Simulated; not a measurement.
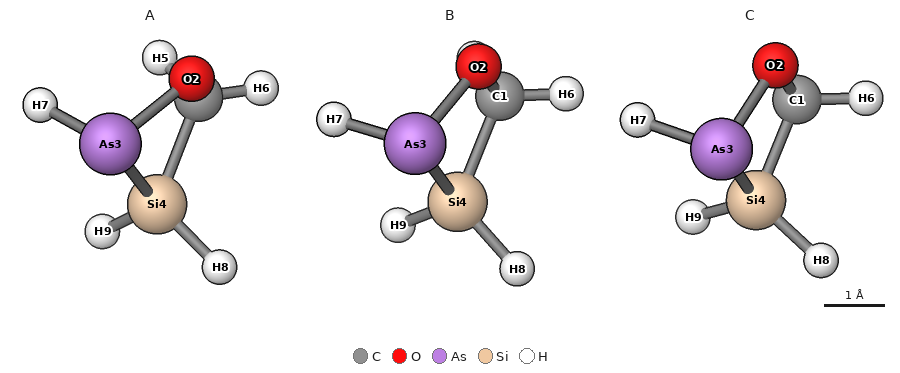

3 geometries from one relaxation of CH5AsOSi (coarse preliminary run), in shuffled order. The picture is a ball-and-stick view, seen at a tilt.

The start comes from a force field.

Theory: RKS PBE-D4/def2-SVP. Settings: force threshold 0.03 eV/Å; at most 200 steps.

> Put them in the order of the run, from the start to the converged end.

C, B, A. They are steps 0, 2, 9, at +71.1 kJ/mol, +4.38 kJ/mol relative to the last. The energy falls by 71.1 kJ/mol in 8 accepted moves (9 points after the start). Largest force component: 3.3 eV/Å at the start, 0.0085 eV/Å at the end. The line search rejected the trial step at point 6 of the run, counted from 0. O2 moves most after the best rigid fit: 0.40 Å. Largest moves by element: O 0.40 Å, H 0.33 Å, As 0.22 Å, Si 0.08 Å, C 0.06 Å. Some distances before and after: As3–Si4 2.204 → 2.411 Å, C1–Si4 1.822 → 1.927 Å, C1–O2 1.372 → 1.441 Å, As3–H7 1.616 → 1.565 Å. Among the angles between lasting bonds that change: H8–Si4–H9 117.5° → 109.4°, O2–C1–Si4 106.2° → 99.3°, C1–O2–As3 100.1° → 106.0°. Among other motions, torsion angles change about C1–O2 by about 30°, O2–As3 by about 25°, C1–Si4 by about 20°.

Timing: the run behind this (9 atoms in its input) took 13 s on 4 threads of Arm Neoverse V1. Launch command: `dft run in.yaml --threads 4 --pin off --events-out ev --progress --plain --max-ram 10444MiB`. The host was shared, so the time is rough. The program was a development build.
